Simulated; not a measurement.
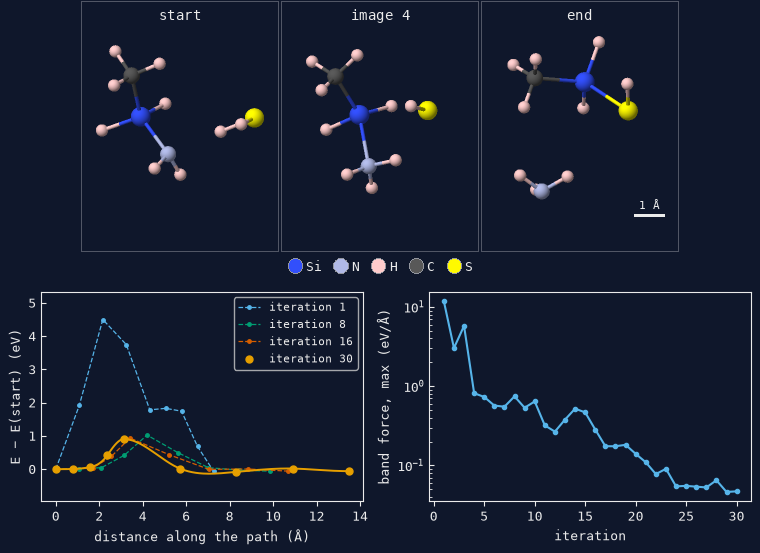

A nudged-elastic-band calculation for CH₉NSSi. Images are numbered from 0 (start) to 8 (end). The plot follows the band through its iterations. A ball-and-stick model, seen from a free direction.

The calculation used RKS B3LYP/6-31G* in the program. Set-up: 7 movable images; climbing image; force threshold 0.05 eV/Å; iteration limit 60; starting path through a guess of the saddle point.

Did the band converge, and can the barrier be trusted?

Answer. The run is converged, with reservations. The band converged in 30 iterations. The largest component of the band force went from 12 to 0.047 eV/Å. The climbing image converged on the top of the path. Its vibrational analysis gives one imaginary mode (148i cm⁻¹), as a transition state must have. The first iteration put the highest image at 4.50 eV. Forward barrier 0.91 eV, backward barrier 0.97 eV, with image 4 at the top; the reaction energy is −0.06 eV. Image 6 lies below both ends, at −0.08 eV, which points to an intermediate minimum that so few images don't resolve. The profile has 2 maxima (images 4, 7) with a dip at image 6 (−0.08 eV), so the process runs in steps.

The run took 9.5 min on 2 threads of Intel(R) Xeon(R) Platinum 8375C CPU @ 2.90GHz (Ice Lake), with other jobs on the host, peak memory 0.21 GiB.
